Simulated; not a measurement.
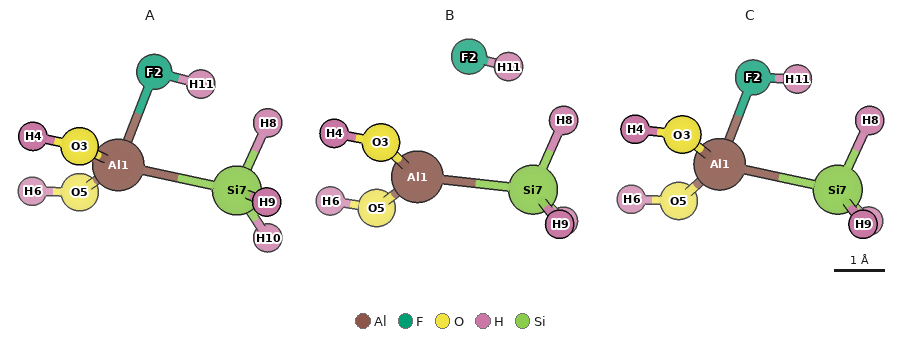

3 geometries from one relaxation of AlSiH6O2F, in shuffled order. Style: ball-and-stick. Shown face on.

The run was meant to prepare an end point of a later path (reaction) calculation, from a guessed geometry; whether the relaxed structure still is that end point isn't judged here.

All numbers below come from RKS revPBE-D4/def2-SVP. (no spin polarisation; force threshold 0.03 eV/Å; at most 50 steps)

Question: Put them in the order of the run, from the start to the converged end.

Answer: B, C, A. They are steps 0, 3, 15, at +24.9 kJ/mol, +4.73 kJ/mol relative to the last. The atom that moves furthest after the best rigid fit is F2 (0.63 Å). By element the largest moves are F 0.63 Å, H 0.52 Å, O 0.36 Å, Al 0.25 Å, Si 0.08 Å. Near-neighbour distances that change, for instance: Al1–F2 2.880 → 2.101 Å, Al1–Si7 2.350 → 2.455 Å, F2–H11 0.936 → 0.976 Å, Si7–H8 1.529 → 1.556 Å. New bonds form, among them: Al1–F2 (2.88 → 2.10 Å). Bond angles that change, for instance: Al1–Si7–H8 107.6° → 100.7°, Al1–Si7–H10 114.2° → 119.2°, Al1–Si7–H9 116.5° → 119.1°. Among other motions, groups turn about Al1–Si7 by about 25°. After 14 accepted moves (15 points after the start) the energy has fallen by 24.9 kJ/mol. Largest force component: 0.85 eV/Å at the start, 0.0087 eV/Å at the end. The line search rejected the trial step at point 4 of the run, counted from 0.

The revPBE-D4/def2-SVP relaxation behind this (11 atoms in its input) took 9.1 s (wall time) on 4 threads of AMD EPYC 9R45 (Zen 5), with a peak memory of 0.17 GiB. Launch command: `dft run input.yaml --threads 4 --pin off --max-ram 5120MiB --backend cpu --events-out ev --progress --plain --runs-dir out`. The host was shared with other jobs. The program was a development build.
